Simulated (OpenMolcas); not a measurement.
# Excited-state calculation of SiNH4 (part 1 of 3)

The run: excited-state calculation of SiNH4, multiplicity 2. Method and program: CASPT2/ANO-L-VTZP (OpenMolcas 26.06).

The atoms were displaced at random from an optimised geometry.

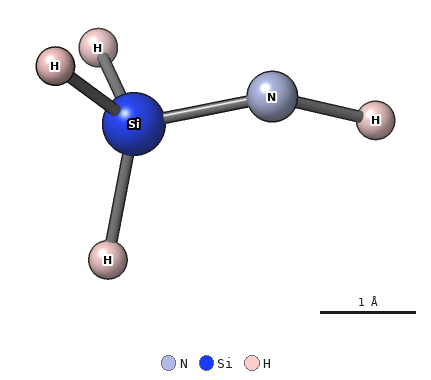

Figure 1. The structure (ball-and-stick view, seen at a tilt). Bond lengths as drawn: H–N 1.32 Å, H–Si 1.43 to 1.51 Å and N–Si 1.50 Å.

The input
```
>>> EXPORT MOLCAS_PRINT=2

&GATEWAY
  Coord
  6
  angstrom
  N        0.451406      -0.688218       0.749260
  Si      -0.254055       0.323710      -0.101346
  H        1.064602      -1.827234       0.499592
  H       -1.309156      -0.271740      -0.948822
  H        0.835422       0.884485      -0.991550
  H       -0.645647       1.489695       0.634583
  Basis=ANO-L-VTZP
  Group=NoSym
  RICD

&SEWARD

&RASSCF
  FileOrb=$CurrDir/step2.RasOrb
  Spin=2
  Nactel=3 0 0
  Inactive=11
  Ras2=3
  CIRoot=3 3 1
  OrbListing=Nothing

&CASPT2
  Multistate=all
  NoMultistate
  IPEA=0.25
```

Run on 1 thread of Intel Xeon @ 2.50GHz (Skylake/Cascade Lake), 160 GiB of memory available, shared host.

Launch command:
```bash
export MOLCAS_MEM=1860
pymolcas step4.inp > step4.log
```

Log
```
--- Start Module: gateway ---

                                              &GATEWAY

                       available to each process: 1.9 GB of memory, 1 thread

++    Symmetry information:
      ---------------------

                    Character Table for C1

                             E
                    a        1  x, y, xy, Rz, z, xz, Ry, yz, Rx, I
--

++    Basis set information:
      ----------------------

      Basis set label: N.ANO-L...4S3P2D1F.

      Electronic valence basis set:
      ------------------
      Associated Effective Charge   7.000000 au
      Associated Actual Charge      7.000000 au
      Nuclear Model: Point charge

      Shell  nPrim  nBasis  Cartesian Spherical Contaminant
         s      14       4        X
         p       9       3        X
         d       4       2                 X
         f       3       1                 X

      Basis set label: SI.ANO-L...5S4P2D1F.

      Electronic valence basis set:
      ------------------
      Associated Effective Charge  14.000000 au
      Associated Actual Charge     14.000000 au
      Nuclear Model: Point charge

      Shell  nPrim  nBasis  Cartesian Spherical Contaminant
         s      17       5        X
         p      12       4        X
         d       5       2                 X
         f       4       1                 X

      Basis set label: H.ANO-L...3S2P1D.

      Electronic valence basis set:
      ------------------
      Associated Effective Charge   1.000000 au
      Associated Actual Charge      1.000000 au
      Nuclear Model: Point charge

      Shell  nPrim  nBasis  Cartesian Spherical Contaminant
         s       8       3        X
         p       4       2        X
         d       3       1                 X
--

++    Molecular structure info:
      -------------------------

                    ************************************************
                    **** Cartesian Coordinates / bohr, angstrom ****
                    ************************************************

     Center  Label                x              y              z                     x              y              z
        1      N1               0.853034      -1.300544       1.415896              0.451406      -0.688218       0.749260
        2      SI2             -0.480094       0.611723      -0.191516             -0.254055       0.323710      -0.101346
        3      H3               2.011806      -3.452972       0.944092              1.064602      -1.827234       0.499592
        4      H4              -2.473946      -0.513514      -1.793014             -1.309156      -0.271740      -0.948822
        5      H5               1.578719       1.671434      -1.873758              0.835422       0.884485      -0.991550
        6      H6              -1.220096       2.815116       1.199188             -0.645647       1.489695       0.634583

                    ***************************************
                    *    InterNuclear Distances / bohr    *
                    ***************************************

               1 N1            2 SI2           3 H3            4 H4            5 H5            6 H6
    1 N1       0.000000
    2 SI2      2.831567        0.000000
    3 H3       2.489639        4.901114        0.000000
    4 H4       4.688850        2.793993        6.021141        0.000000
    5 H5       4.492337        2.862104        5.864076        4.604847        0.000000
    6 H6       4.613402        2.708616        7.056854        4.648138        4.310959        0.000000

                    *******************************************
                    *    InterNuclear Distances / angstrom    *
                    *******************************************

               1 N1            2 SI2           3 H3            4 H4            5 H5            6 H6
    1 N1       0.000000
    2 SI2      1.498401        0.000000
    3 H3       1.317460        2.593558        0.000000
    4 H4       2.481233        1.478518        3.186250        0.000000
    5 H5       2.377243        1.514560        3.103135        2.436780        0.000000
    6 H6       2.441307        1.433338        3.734326        2.459689        2.281261        0.000000

                    **************************************
                    *    Valence Bond Angles / degree    *
                    **************************************
                          Atom centers                 Phi
                      2 SI2      1 N1       3 H3       134.06
                      1 N1       2 SI2      4 H4       112.92
                      1 N1       2 SI2      5 H5       104.18
                      1 N1       2 SI2      6 H6       112.74
                      4 H4       2 SI2      5 H5       109.00
                      4 H4       2 SI2      6 H6       115.27
                      5 H5       2 SI2      6 H6       101.37

           ***************************************************************
           *              Valence Dihedral Angles / degree               *
           ***************************************************************
                    Atom centers                       Phi1     Phi2     Theta
           3 H3       1 N1       2 SI2      4 H4        134.06   112.92    53.31
           3 H3       1 N1       2 SI2      5 H5        134.06   104.18   -64.81
           3 H3       1 N1       2 SI2      6 H6        134.06   112.74  -173.86
--

            Nuclear Potential Energy             61.05992893 au

--- Stop Module: gateway /rc=_RC_ALL_IS_WELL_ ---
--- Module gateway spent 1 second ---

--- Start Module: seward ---

                                              &SEWARD

                       available to each process: 1.9 GB of memory, 1 thread

               SEWARD will generate:
                  Multipole Moment integrals up to order  2
                  Kinetic Energy integrals
                  Nuclear Attraction integrals (point charge)
                  One-Electron Hamiltonian integrals
                  Velocity integrals
                  Orbital angular momentum around ( -0.0346  -0.0125   0.2811 )
                  Velocity quadrupole around ( -0.0346  -0.0125   0.2811 )
                  RI decomposed two-electron repulsion integrals stored Cholesky style
                   - acCD auxiliary basis
                   - CD Threshold:   1.00E-04

                   Integrals are discarded if absolute value <: 1.00E-14
                   Integral cutoff threshold is set to       <: 1.00E-16

            Nuclear Potential Energy             61.05992893 au

      Basis set specifications :
      Symmetry species         a
      Basis functions          120

--- Stop Module: seward /rc=_RC_ALL_IS_WELL_ ---
--- Module seward spent 4 seconds ---

--- Start Module: rasscf ---

                                              &RASSCF

                       available to each process: 1.9 GB of memory, 1 thread

      Header of the ONEINT file:
      --------------------------

      OrdInt status: non-squared

      Cartesian coordinates in angstrom:
      -----------------------------------------------------
      No.  Label        X            Y            Z
      -----------------------------------------------------
       1   N1         0.45140600  -0.68821800   0.74926000
       2   SI2       -0.25405500   0.32371000  -0.10134600
       3   H3         1.06460200  -1.82723400   0.49959200
       4   H4        -1.30915600  -0.27174000  -0.94882200
       5   H5         0.83542200   0.88448500  -0.99155000
       6   H6        -0.64564700   1.48969500   0.63458300
      -----------------------------------------------------
      Nuclear repulsion energy =   61.05992893

++    Wave function specifications:
      -----------------------------

      Number of closed shell electrons          22
      Number of electrons in active shells       3
      Max number of holes in RAS1 space          0
      Max nr of electrons in RAS3 space          0
      Number of inactive orbitals               11
      Number of active orbitals                  3
      Number of secondary orbitals             106
      Spin quantum number                      0.5
      State symmetry                             1
--

++    Orbital specifications:
      -----------------------

      Symmetry species                           1
                                                 a
      Frozen orbitals                            0
      Inactive orbitals                         11
      Active orbitals                            3
      RAS1 orbitals                              0
      RAS2 orbitals                              3
      RAS3 orbitals                              0
      Secondary orbitals                       106
      Deleted orbitals                           0
      Number of basis functions                120
--

++    CI expansion specifications:
      ----------------------------

      Number of CSFs                             8
      Number of determinants                     9
      Number of root(s) required                 3
      Root chosen for geometry opt.              3
      CI roots used                              1     2     3
      weights                                0.333 0.333 0.333
      highest root included in the CI            3
      max. size of the explicit Hamiltonian      8
--

++    Optimization specifications:
      ----------------------------

      RASSCF algorithm: LK RI/DF
      Maximum number of macro iterations       200
      Maximum number of SX iterations          100
      Threshold for RASSCF energy            1.000E-08
      Threshold for max MO rotation          1.000E-01
      Threshold for max BLB element          1.000E-04
      Level shift parameter                  5.000E-01
      Make Quasi-Newton update
--

      The MO-coefficients are taken from the file:
      step2.RasOrb
      Title: RASSCF average (pseudo-natural) orbitals

      Total molecular charge    0.00

      ************************************************************************************************************************
      *                                            Wave function control section                                             *
      ************************************************************************************************************************

                                         RASSCF iterations: Energy and convergence statistics
                                         ----------------------------------------------------

          iter iter root      energy       change     param      element    value   shift minimum  type update hh:mm:ss
 Nr of preliminary CI iterations:   1
        1   1   18    0  -345.46209871    0.00E+00  -3.92E-02    7  71 1  7.06E-02*  0.28   0.00    SX    NO    0:00:01
        2   1   11    0  -345.50841513   -4.63E-02* -3.06E-02    8  23 1 -1.79E-02*  0.28   0.00    SX    NO    0:00:00
        3   1   10    0  -345.51697930   -8.56E-03* -2.98E-02    9  12 1 -9.33E-03*  0.28   0.00    SX    NO    0:00:00
        4   1   10    0  -345.52061503   -3.64E-03* -2.73E-02    9  12 1 -7.19E-03*  0.28   0.00    SX    NO    0:00:00
        5   1   11    0  -345.52277362   -2.16E-03* -3.42E-02   14  32 1 -5.44E-03*  0.27   2.50    LS   YES    0:00:00
        6   1   10    0  -345.52478148   -2.01E-03* -4.12E-02   14  32 1 -4.52E-03*  0.27   2.50    LS   YES    0:00:00
        7   1   10    0  -345.52612179   -1.34E-03* -3.84E-02   14  32 1 -3.28E-03*  0.27   1.60    QN   YES    0:00:00
        8   1   10    0  -345.52696984   -8.48E-04* -3.12E-02    8  14 1 -2.75E-03*  0.26   1.94    LS   YES    0:00:00
        9   1   10    0  -345.52723081   -2.61E-04*  1.30E-02    8  12 1 -3.00E-03*  0.26   1.17    QN   YES    0:00:00
       10   1    9    0  -345.52756706   -3.36E-04*  1.29E-02    9  12 1  2.27E-03*  0.26   2.06    LS   YES    0:00:00
       11   1    9    0  -345.52768796   -1.21E-04* -7.97E-03    9  12 1  1.95E-03*  0.26   1.06    QN   YES    0:00:00
       12   1    9    0  -345.52775679   -6.88E-05*  8.57E-03    9  12 1  1.12E-03*  0.26   1.74    QN   YES    0:00:00
       13   1    8    0  -345.52779830   -4.15E-05* -3.64E-03    8  14 1  5.70E-04*  0.26   1.22    QN   YES    0:00:00
       14   1    8    0  -345.52780436   -6.05E-06* -1.57E-03    8  14 1  3.10E-04*  0.26   1.45    QN   YES    0:00:00
       15   1    8    0  -345.52780605   -1.69E-06*  4.80E-04    8  23 1  9.75E-05   0.26   1.29    QN   YES    0:00:00
       16   1    7    0  -345.52780634   -2.90E-07*  3.03E-04    8  14 1 -4.04E-05   0.26   1.36    QN   YES    0:00:00
       17   1    6    0  -345.52780641   -6.90E-08*  1.95E-04    8  14 1 -2.94E-05   0.26   1.43    QN   YES    0:00:00
       18   1    6    0  -345.52780643   -2.22E-08* -1.31E-04    9  14 1  1.34E-05   0.26   1.47    QN   YES    0:00:00
       19   1    5    0  -345.52780644   -7.37E-09  -5.46E-05   10  18 1 -5.69E-06   0.26   1.36    QN   YES    0:00:00
      Convergence after 19 iterations
       20   1    5    0  -345.52780644   -1.70E-09  -5.46E-05    8  14 1  3.89E-06   0.26   1.36    QN   YES    0:00:00
```

The OpenMolcas run behind this (6 atoms in its input) took 32 s (wall time) on one thread of Intel Xeon Platinum 8259CL (Skylake/Cascade Lake). The machine was shared with other jobs, which can slow a run.
